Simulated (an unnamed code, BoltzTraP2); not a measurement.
# Carriers in RbSrBr3 (invented, perovskite type)

Wanted: the gap, valleys, effective masses and constant-relaxation-time transport of RbSrBr3 (invented, perovskite type).

Method: DFT PBE, scalar-relativistic, plane waves, PAW, in the unnamed code.

### Step 1. The starting structure

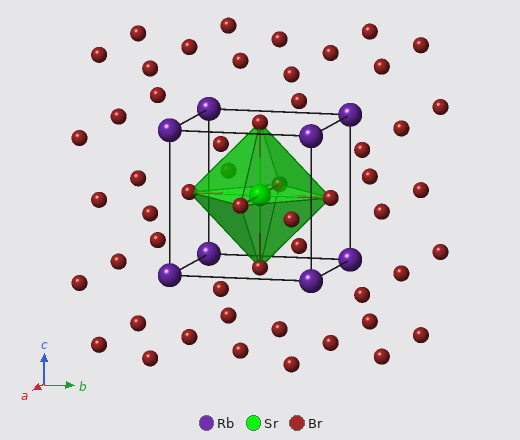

Start, viewed slightly off an axis; rubidium purple, strontium green, bromine red. Some periodic images of atoms are drawn too.

### Step 2. A first look on a coarse mesh

A coarse mesh with broad smearing shows cheaply whether there is a gap and how far the cell is from rest. The later settings follow from it.

Input file input.yaml:

```yaml
crystal:
  lattice:
    - [6.28, 0.0, 0.0]
    - [0.0, 6.28, 0.0]
    - [0.0, 0.0, 6.28]
  atoms:
    - { symbol: Rb, position: [0.0, 0.0, 0.0] }
    - { symbol: Sr, position: [0.5, 0.5, 0.5] }
    - { symbol: Br, position: [0.5, 0.5, 0.0] }
    - { symbol: Br, position: [0.5, 0.0, 0.5] }
    - { symbol: Br, position: [0.0, 0.5, 0.5] }
kpoints:
  mp_grid: { grid: [4, 4, 4] }
hamiltonian:
  xc: pbe
scf:
  occupations: { method: gaussian, width: 0.1 }
output:
  forces: true
  stress: true
  eigenvalues: true
```

On the command line:

```
$ dft run input.yaml --threads 4 --pin off --max-ram 9216MiB --backend cpu --events-out ev --progress --plain --runs-dir out
```

Numbers of over 12 decimals in the logs are rounded to 6 here.

Log:

```text
Engine: dft, x86_64-unknown-linux-gnu
Pseudopotentials: kind: paw
Pseudopotential: Rb, paw, valence charge 9, recommended cutoff 420 eV (normal), Rb.paw
Pseudopotential: Sr, paw, valence charge 10, recommended cutoff 420 eV (normal), Sr.paw
Pseudopotential: Br, paw, valence charge 7, recommended cutoff 420 eV (normal), Br.paw
Functional definition: PBE
  parameter kappa = 0.804
  parameter beta = 0.066725
  exchange = pbe_x(kappa = kappa, mu = beta*pi^2/3)
  correlation = pbe_c(beta = beta)
Crystal: 5 atoms, lattice volume = 247.673 Å³
Basis set: ecut = 420 eV, 4945 PW (Γ), exchange–correlation on 90×90×90 points (8 copies of the dense FFT grid, shifted against one another)
Bands: 25, of which v1, the nominal top of the filled ones, is band 20 counted from 1 (19 counted from 0)
Symmetry: 48 space group operations
Space group: Pm-3m (ITA 221), of the structure as read, at distance tolerance 6.3e-5 Å
k-points: 10 of 64
Non-local potential: Rb, projectors of the file, l = 0: 3, l = 1: 2, l = 2: 2
Non-local potential: Sr, projectors of the file, l = 0: 3, l = 1: 2, l = 2: 2
Non-local potential: Br, projectors of the file, l = 0: 2, l = 1: 2, l = 2: 2
PAW form: soft (Blöchl's): semilocal exchange-correlation on the pseudo side does not see the compensation charge
PAW one-centre angular grid: Rb, 110 points (default); XC on 64 Gauss nodes
PAW one-centre angular grid: Sr, 110 points (default); XC on 64 Gauss nodes
PAW one-centre angular grid: Br, 110 points (default); XC on 64 Gauss nodes
Initial density: superposition of atomic densities (neutral atoms: chi_scale 0, normalization atom), corrected by the library's trained network
Initial wavefunctions: pseudopotential atomic-orbital guess
Functional: x = pbe(κ = 0.804, μ = 0.219515), c = pbe(β = 0.066725)
SCF iter   1: F=—  HF=-15170.729799 eV  |F-HF|=—  |Δ(HF+E_count)|=         —  Δρ=6.33e-4  dr2=2.70e-3  ethr=1.77e-3  ⟨swp⟩=12.0  Hψ=1623  notcnv=0
preconditioner: auto → Resta (q_TF=auto, 2.013 Å⁻¹)  ε∞=2.5  [insulator: Δε(μ)=3.648 eV  Ē_g=10.666 eV  σ=0.100 eV  W_gap=1.00  n_scr=32 (ndim 8)  ℏωp=12.9 eV  f_vac=0.161  D(μ)=0.00/eV (n_scr^D=0)  ε∞_Penn≈2.5]
SCF iter   2: F=—  HF=-15170.731238 eV  |F-HF|=—  |Δ(HF+E_count)|=   1.44e-3  Δρ=3.17e-4  dr2=8.12e-4  ethr=6.75e-6  ⟨swp⟩=3.1  Hψ=613  notcnv=0  defer=2
SCF iter   3: F=—  HF=-15170.731523 eV  |F-HF|=—  |Δ(HF+E_count)|=   2.85e-4  Δρ=8.09e-5  dr2=4.35e-5  ethr=2.03e-6  ⟨swp⟩=2.4  Hψ=404  notcnv=0
automatic band count: iteration 3 solves 24 bands in place of 25: the levels show a gap, and the empty bands left out lie too high to hold charge; the band table lists the bands solved (type scf.n_extra_bands for more)
SCF iter   4: F=—  HF=-15170.731577 eV  |F-HF|=—  |Δ(HF+E_count)|=   5.41e-5  Δρ=2.23e-5  dr2=1.41e-6  ethr=1.09e-7  ⟨swp⟩=2.0  Hψ=402  notcnv=0
SCF iter   5: F=—  HF=-15170.731577 eV  |F-HF|=—  |Δ(HF+E_count)|=   5.59e-7  Δρ=6.99e-6  dr2=1.77e-7  ethr=3.53e-9  ⟨swp⟩=2.0  Hψ=406  notcnv=0
SCF iter   6: F=-15170.731578 eV  HF=-15170.731578 eV  |F-HF|=8.55e-11  |Δ(HF+E_count)|=   1.80e-7  Δρ=2.25e-6  dr2=2.09e-8  ethr=2.50e-10  ⟨swp⟩=8.7  Hψ=1283  notcnv=0
SCF 1 converged in 6 iterations: F = -15170.731578 eV  dr2 = 2.09e-8
  greatest PAW one-centre occupation: 0.986 electrons in one spin orbital (limit 2), on the Sr atom at site 1 (counted from 0), in its partial waves of l = 0
SCF converged after 6 iterations
Free energy (F): -15170.731578 eV
Harris-Foulkes:  -15170.731578 eV  (|F-HF|=8.55e-11)
Internal energy: -15170.731578 eV  (E = F + TS)
E sigma→0 (E₀):  -15170.731578 eV
Fermi energy:    2.025508 eV
--- Per-component energies (eV) ---
  E_band       = -351.504526
  E_kinetic    = 833.705469
  E_local      = -2376.022077  (includes V_loc(G=0)·N_el)
  E_nonlocal   = 584.684517
  E_hartree    = 663.546715
  E_xc         = -1096.956536
  E_vxc        = -608.756359  (∫ρ·V_xc dr)
  E_paw        = -12052.273243  (= ΣΔE_a)
  E_vpaw       = -112.207085  (= ΣTr[D̂ρ^β])
  E_aug_tail   = -0.000002  (compensation charges beyond the density's cutoff)
  E_ewald      = -1727.416422
  E_smearing   = -0.000000  (= −TS)
  E_closure    = 0.000000  (closes the sum)
  Σ components = -15170.731578   (vs F -15170.731578, Δ=0.00e0)
--- Forces (eV/Å), atoms counted from 1 ---
  atom   1  Rb    -0.00000000     0.00000000     0.00000000
  atom   2  Sr     0.00000000    -0.00000000    -0.00000000
  atom   3  Br    -0.00000000     0.00000000    -0.00000000
  atom   4  Br    -0.00000000    -0.00000000     0.00000000
  atom   5  Br     0.00000000    -0.00000000     0.00000000
  max |Σ_I F_I| component: 5.72e-30 eV/Å
--- Stress (GPa, compression-positive) ---
       -1.690228       0.000000       0.000000
       -0.000000      -1.690228      -0.000000
        0.000000      -0.000000      -1.690228
  P = ⅓ Tr σ = -1.6902 GPa (-16.902 kbar)
--- Band table (eV; the first three rows and the last of 10) ---
  k-point 0: bands = [... 16 lower, -0.1337, -0.0404, -0.0404, -0.0404, 3.8460, 5.4072, 5.4072, 5.4072]
  k-point 1: bands = [... 16 lower, -0.2147, -0.1694, -0.0719, -0.0719, 4.3430, 5.4773, 5.7812, 5.7812]
  k-point 2: bands = [... 16 lower, -0.3303, -0.2042, -0.0840, -0.0840, 5.3189, 5.3621, 5.5572, 6.2838]
  k-point 9: bands = [... 16 lower, -0.8302, 0.2005, 0.2005, 0.2005, 5.3880, 6.2930, 6.2930, 6.2930]
```

It took 0.68 s on 4 threads of Intel Xeon 6975P-C (Granite Rapids), shared host; peak memory 0.59 GiB; 2.2 s of CPU time.

Numbers from this step:

| Property | Result |
| --- | --- |
| free energy | -15170.7316 eV |
| pressure | -1.690 GPa |
| energy per atom | -3034.1463 eV |
| volume per atom | 49.53 Å³ |
| VBM k | -0.5, -0.5, -0.5 |
| CBM k | 0, 0, 0 |
| gap on the ground-state mesh | 3.646 eV |
| direct gap on the ground-state mesh | 3.886 eV |

The cell starts stretched (-1.7 GPa), and the mesh shows a gap of 3.65 eV.

### Step 3. Relaxing the structure

Gaps and masses hang on the geometry, which is therefore relaxed at this level first.

Edit input.yaml of step 2 so:

```diff
@@ -16,3 +16,3 @@
 scf:
-  occupations: { method: gaussian, width: 0.1 }
+  occupations: { method: gaussian, width: 0.02 }
 output:
@@ -21 +21,6 @@
   eigenvalues: true
+relax:
+  adjacent_minimum: "off"
+  f_tol: 0.005
+  max_steps: 80
+  cell: { stress_tol: 0.05 }
```

Log:

```text
[...]
Crystal: 5 atoms, lattice volume = 247.673 Å³
Basis set: ecut = 420 eV, 4945 PW (Γ), exchange–correlation on 90×90×90 points (8 copies of the dense FFT grid, shifted against one another)
Bands: 25, of which v1, the nominal top of the filled ones, is band 20 counted from 1 (19 counted from 0)
Symmetry: 48 space group operations
[...]
k-points: 10 of 64
[...]
SCF iter   1: F=—  HF=-15170.729529 eV  |F-HF|=—  |Δ(HF+E_count)|=         —  Δρ=6.36e-4  dr2=2.74e-3  ethr=1.77e-3  ⟨swp⟩=14.2  Hψ=1715  notcnv=0
[...]
SCF iter   6: F=-15170.731578 eV  HF=-15170.731578 eV  |F-HF|=1.45e-8  |Δ(HF+E_count)|=   1.85e-7  Δρ=2.53e-6  dr2=2.67e-8  ethr=2.50e-10  ⟨swp⟩=11.4  Hψ=1317  notcnv=0
SCF 1 converged in 6 iterations: F = -15170.731578 eV  dr2 = 2.67e-8
[...]
relax step   1: F+E_penalty+E_count = -15170.73157753 eV  Δ(F+E_penalty+E_count) = +0.000e0 eV  max|allowed force component| = 5.422e-29 eV/Å  Δτ_max = 0.0000 Å  P = -1.690 GPa  Ω = 247.673 Å³  (6 SCF iters, dr2 threshold 1.00e-7 eV, accepted)
Crystal: 5 atoms, lattice volume = 235.909 Å³
Basis set: ecut = 420 eV, 4625 PW (Γ), exchange–correlation on 90×90×90 points (8 copies of the dense FFT grid, shifted against one another)
[...]
iter 1 solved again at ethr=3.29e-5 eV; its pass at ethr=3.10e-3 eV (dr2=1.32e-2 eV) is discarded
[...]
SCF iter   5: F=-15170.839760 eV  HF=-15170.839759 eV  |F-HF|=8.92e-7  |Δ(HF+E_count)|=   5.34e-6  Δρ=1.01e-5  dr2=3.79e-7  ethr=1.25e-9  ⟨swp⟩=8.7  Hψ=1362  notcnv=0
SCF 2 converged in 5 iterations: F = -15170.839760 eV  dr2 = 3.79e-7
relax step   2: F+E_penalty+E_count = -15170.83975950 eV  Δ(F+E_penalty+E_count) = -1.082e-1 eV  max|allowed force component| = 6.672e-30 eV/Å  Δτ_max = 0.0000 Å  P = -1.224 GPa  Ω = 235.909 Å³  energy of the carried Pulay correction = +3.102e-4 eV  (5 SCF iters, dr2 threshold 5.00e-7 eV, accepted)
Crystal: 5 atoms, lattice volume = 209.827 Å³
Basis set: ecut = 420 eV, 4067 PW (Γ), exchange–correlation on 90×90×90 points (8 copies of the dense FFT grid, shifted against one another)
[...]
SCF iter   6: F=-15170.915344 eV  HF=-15170.915344 eV  |F-HF|=1.43e-7  |Δ(HF+E_count)|=   5.48e-6  Δρ=4.39e-6  dr2=7.34e-8  ethr=1.25e-9  ⟨swp⟩=8.9  Hψ=1351  notcnv=0
SCF 3 converged in 6 iterations: F = -15170.915344 eV  dr2 = 7.34e-8
[...]
relax step   3: F+E_penalty+E_count = -15170.91534440 eV  Δ(F+E_penalty+E_count) = -7.558e-2 eV  max|allowed force component| = 4.174e-30 eV/Å  Δτ_max = 0.0000 Å  P = +0.497 GPa  Ω = 209.827 Å³  energy of the carried Pulay correction = +1.055e-3 eV  (6 SCF iters, dr2 threshold 5.00e-7 eV, accepted)
[...]
relax step   4: F+E_penalty+E_count = -15170.92381724 eV  Δ(F+E_penalty+E_count) = -8.473e-3 eV  max|allowed force component| = 6.432e-29 eV/Å  Δτ_max = 0.0000 Å  P = -0.079 GPa  Ω = 216.752 Å³  energy of the carried Pulay correction = +8.490e-4 eV  (5 SCF iters, dr2 threshold 5.00e-7 eV, accepted)
[...]
relax step   5: F+E_penalty+E_count = -15170.92409873 eV  Δ(F+E_penalty+E_count) = -2.815e-4 eV  max|allowed force component| = 3.425e-30 eV/Å  Δτ_max = 0.0000 Å  P = +0.001 GPa  Ω = 215.718 Å³  energy of the carried Pulay correction = +8.793e-4 eV  (5 SCF iters, dr2 threshold 1.55e-8 eV, accepted)
[...]
SCF iter   5: F=-15170.922986 eV  HF=-15170.922986 eV  |F-HF|=1.82e-12  |Δ(HF+E_count)|=  2.64e-10  Δρ=1.18e-7  dr2=2.30e-11  ethr=1.00e-12  ⟨swp⟩=6.7  Hψ=1188  notcnv=0
SCF 6 converged in 5 iterations: F = -15170.922986 eV  dr2 = 2.30e-11
relax step   6: F+E_penalty+E_count = -15170.92298615 eV  Δ(F+E_penalty+E_count) = +1.113e-3 eV  max|allowed force component| = 3.359e-30 eV/Å  Δτ_max = 0.0000 Å  P = +0.003 GPa  Ω = 215.718 Å³  stress off target by 2.60e-3 GPa  SCF on the basis re-selected at this cell (its energy is not comparable with the rows above)  (5 SCF iters)
basis re-selected at this cell: Δ(F+E_penalty+E_count) = +1.113e-3 eV, ΔP = +0.002 GPa vs the last step (what re-selecting the basis moved, of the pressure what is left beyond the Pulay correction that the steps carried, after the strain that the cell walked since its last selection, with what the two solves' SCF thresholds leave and, on support functions, any second-order correction that the steps lacked; it is no m [...]
SCF converged after 5 iterations
Free energy (F): -15170.922986 eV
[...]
Internal energy: -15170.922986 eV  (E = F + TS)
E sigma→0 (E₀):  -15170.922986 eV
Fermi energy:    2.976151 eV
[...]
--- Stress (GPa, compression-positive) ---
        0.002595      -0.000000      -0.000000
       -0.000000       0.002595       0.000000
       -0.000000       0.000000       0.002595
  P = ⅓ Tr σ = 0.0026 GPa (0.026 kbar)
--- Band table (eV; the first three rows and the last of 10) ---
  k-point 0: bands = [... 16 lower, 0.6031, 0.7953, 0.7953, 0.7953, 4.9147, 6.2706, 6.2706, 6.2706, ... 1 higher]
  k-point 1: bands = [... 16 lower, 0.4999, 0.5511, 0.7440, 0.7440, 5.4809, 6.3606, 6.7554, 6.7554, ... 1 higher]
  k-point 2: bands = [... 16 lower, 0.3437, 0.5011, 0.7182, 0.7182, 6.4662, 6.5828, 6.6299, 7.4413, ... 1 higher]
  k-point 9: bands = [... 16 lower, -0.2557, 1.0375, 1.0375, 1.0375, 6.4084, 7.3342, 7.3342, 7.3342, ... 1 higher]
--- Relaxed structure (5 steps of the walk, 5 accepted, 1 SCFs on fresh bases) ---
  F+E_penalty+E_count = -15170.92298615 eV   max|allowed force component| = 3.359e-30 eV/Å   (the final SCF, on the basis selected at the relaxed cell)
  cell:  # Å, volume = 215.7177 Å³
    - [5.997385, 0, 0]
    - [0, 5.997385, 0]
    - [0, 0, 5.997385]
  atoms:
    - { symbol: Rb, position: [0, 0, 0] }
    - { symbol: Sr, position: [0.5, 0.5, 0.5] }
    - { symbol: Br, position: [0.5, 0.5, 0] }
    - { symbol: Br, position: [0.5, 0, 0.5] }
    - { symbol: Br, position: [0, 0.5, 0.5] }
```

Elapsed: 4.6 s, on 4 threads; peak memory 0.6 GiB; 16 s of CPU time.

The steps of the relaxation:

| step | energy less that of the first step (eV) | largest force component (eV/Å) | pressure (GPa) | volume (Å³) |
| --- | --- | --- | --- | --- |
| 1 | 0.0000 | 0.0000 | -1.69 | 247.67 |
| 2 | -0.1082 | 0.0000 | -1.22 | 235.91 |
| 3 | -0.1838 | 0.0000 | 0.50 | 209.83 |
| 4 | -0.1922 | 0.0000 | -0.08 | 216.75 |
| 5 | -0.1925 | 0.0000 | 0.00 | 215.72 |
| 6* | -0.1914 | 0.0000 | 0.00 | 215.72 |

Relaxation steps marked * repeat the geometry before them on a plane-wave basis chosen anew for their cell, so energy and pressure can jump there.

The run keeps the 48 symmetry operations that it works with, so distortions that break them were not tested.

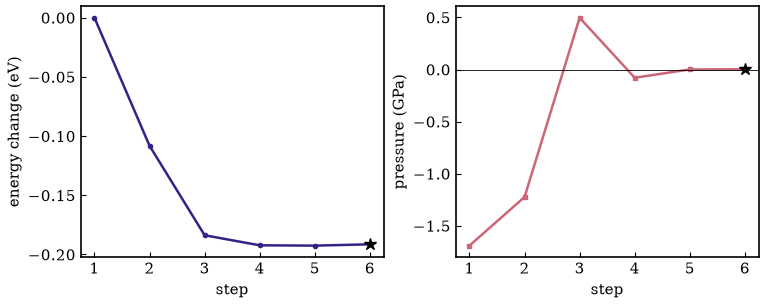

Energy and pressure along the relaxation. Stars mark steps on a basis chosen anew.

| conventional cell, symmetrised | before | after | change |
| --- | --- | --- | --- |
| a (Å) | 6.280 | 5.997 | -4.5 % |
| b (Å) | 6.280 | 5.997 | -4.5 % |
| c (Å) | 6.280 | 5.997 | -4.5 % |
| volume (Å³/atom) | 49.53 | 43.14 | -12.9 % |

Final coordinates:

```xyz
5
Lattice="5.9974 0.0000 0.0000 0.0000 5.9974 0.0000 0.0000 0.0000 5.9974" Properties=species:S:1:pos:R:3 pbc="T T T"
Rb    0.0000    0.0000    0.0000
Sr    2.9987    2.9987    2.9987
Br    2.9987    2.9987    0.0000
Br    2.9987    0.0000    2.9987
Br    0.0000    2.9987    2.9987
```

This step gave:

- free energy: -15170.9230 eV
- pressure: 0.002595 GPa
- energy per atom: -3034.1846 eV
- volume per atom: 43.14 Å³
- gap on the ground-state mesh: 3.877 eV
- direct gap on the ground-state mesh: 4.119 eV

The relaxation ends with a pressure of 0.00 GPa.

### Step 4. Relaxation

This relaxation starts from the cell in which the run before ended, with a plane-wave basis chosen for that cell.

Edit input.yaml of step 3 so:

```diff
@@ -2,5 +2,5 @@
   lattice:
-    - [6.28, 0.0, 0.0]
-    - [0.0, 6.28, 0.0]
-    - [0.0, 0.0, 6.28]
+    - [5.997385001, 0.0, 0.0]
+    - [0.0, 5.997385001, 0.0]
+    - [0.0, 0.0, 5.997385001]
   atoms:
```

Log:

```text
[...]
Crystal: 5 atoms, lattice volume = 215.718 Å³
Basis set: ecut = 420 eV, 4169 PW (Γ), exchange–correlation on 90×90×90 points (8 copies of the dense FFT grid, shifted against one another)
Bands: 25, of which v1, the nominal top of the filled ones, is band 20 counted from 1 (19 counted from 0)
Symmetry: 48 space group operations
[...]
k-points: 10 of 64
[...]
--- Relaxed structure (1 steps of the walk, 1 accepted, 1 SCFs on fresh bases) ---
[...]
cell:  # Å, volume = 215.7177 Å³
    - [5.997385001, 0.0, 0.0]
    - [0.0, 5.997385001, 0.0]
    - [0.0, 0.0, 5.997385001]
  atoms:
    - { symbol: Rb, position: [0.0, 0.0, 0.0] }
    - { symbol: Sr, position: [0.5, 0.5, 0.5] }
    - { symbol: Br, position: [0.5, 0.5, 0.0] }
    - { symbol: Br, position: [0.5, 0.0, 0.5] }
    - { symbol: Br, position: [0.0, 0.5, 0.5] }
[key lines of the parts left out:]
SCF converged after 4 iterations
Free energy (F): -15170.922986 eV
Fermi energy:    2.976154 eV
P = ⅓ Tr σ = 0.0026 GPa (0.026 kbar)
```

Wall time 1.5 s (4 threads); peak memory 0.59 GiB; 4.8 s of CPU time.

Little changed from the start: no atom moved by 0.005 Å and no cell edge by 0.1 %.

This step gave:

```
pressure : 0.002596 GPa
```

### Step 5. Tight relaxation

The runs that follow take small differences, which need a base closer to rest than an ordinary relaxation gives.

Edit input.yaml of step 4 so:

```diff
@@ -16,3 +16,3 @@
 scf:
-  occupations: { method: gaussian, width: 0.02 }
+  occupations: { method: fixed }
 output:
@@ -23,4 +23,4 @@
   adjacent_minimum: "off"
-  f_tol: 0.005
-  max_steps: 80
-  cell: { stress_tol: 0.05 }
+  f_tol: 0.001
+  max_steps: 60
+  cell: { stress_tol: 0.01 }
```

Log:

```text
[...]
Crystal: 5 atoms, lattice volume = 215.718 Å³
Basis set: ecut = 420 eV, 4169 PW (Γ), exchange–correlation on 90×90×90 points (8 copies of the dense FFT grid, shifted against one another)
Bands: 25, of which v1, the nominal top of the filled ones, is band 20 counted from 1 (19 counted from 0)
Symmetry: 48 space group operations
[...]
k-points: 10 of 64
[...]
--- Relaxed structure (1 steps of the walk, 1 accepted, 1 SCFs on fresh bases) ---
[...]
cell:  # Å, volume = 215.7177 Å³
    - [5.997385001, 0.0, 0.0]
    - [0.0, 5.997385001, 0.0]
    - [0.0, 0.0, 5.997385001]
  atoms:
    - { symbol: Rb, position: [0.0, 0.0, 0.0] }
    - { symbol: Sr, position: [0.5, 0.5, 0.5] }
    - { symbol: Br, position: [0.5, 0.5, 0.0] }
    - { symbol: Br, position: [0.5, 0.0, 0.5] }
    - { symbol: Br, position: [0.0, 0.5, 0.5] }
[key lines of the parts left out:]
SCF converged after 7 iterations
Free energy (F): -15170.922986 eV
Fermi energy:    1.037454 eV
P = ⅓ Tr σ = 0.0026 GPa (0.026 kbar)
```

Wall time 1.8 s (4 threads); peak memory 0.57 GiB.

Little changed from the start: no atom moved by 0.005 Å and no cell edge by 0.1 %.

[end of part 1 of 3]

[Launcher and loader lines and one remark on files are left out of these logs.]

[Logs are printed without paths, hosts, clocks, repeated set-up lines and the standing remarks that a program may print on its own settings, such as how far it seeks lower states.]

[Hosts, paths, dates, database ids (printed as entryN), source tags and the programs' standing remarks are cut or masked in the printed files.]
